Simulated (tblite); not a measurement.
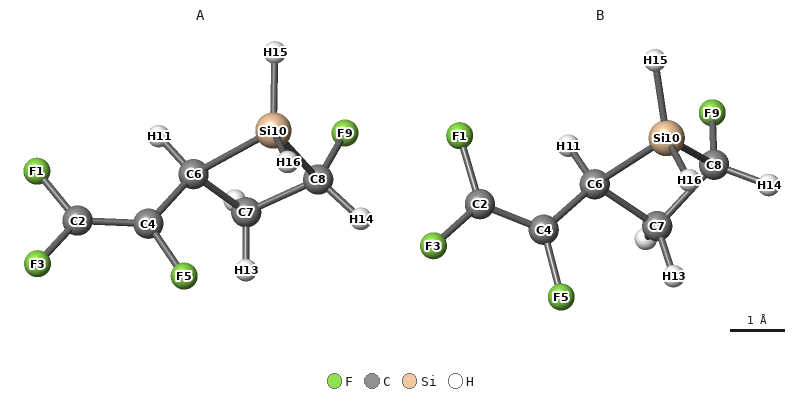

Two geometries of C5H6F4Si, drawn at one scale. One is the start of a relaxation, the other its converged end. The picture is a ball-and-stick view, seen from a free direction.

Theory: GFN2-xTB geometry optimisation, gas phase (tblite). 

> Which geometry has the lower energy?

Structure A is the relaxed one. Over 72 geometry steps the energy falls by 46.7 kJ/mol. The largest move after the best rigid fit is that of an F atom, 0.88 Å. Largest moves by element: F 0.88 Å, H 0.75 Å, C 0.36 Å, Si 0.19 Å. Some distances before and after: C–Si 1.896 → 1.932 Å, C–Si 1.914 → 1.946 Å, H–Si 1.489 → 1.457 Å, C–F 1.363 → 1.333 Å. Bond angles that change, for instance: F–C–F 118.3° → 110.7°, Si–C–H 113.7° → 120.6°, F–C–H 111.6° → 105.4°. Groups turn about C–C by about 30°, C–C by about 25°, C–Si by about 20°. The run took 0.97 s on 1 thread of Arm Neoverse N1, on a shared host.
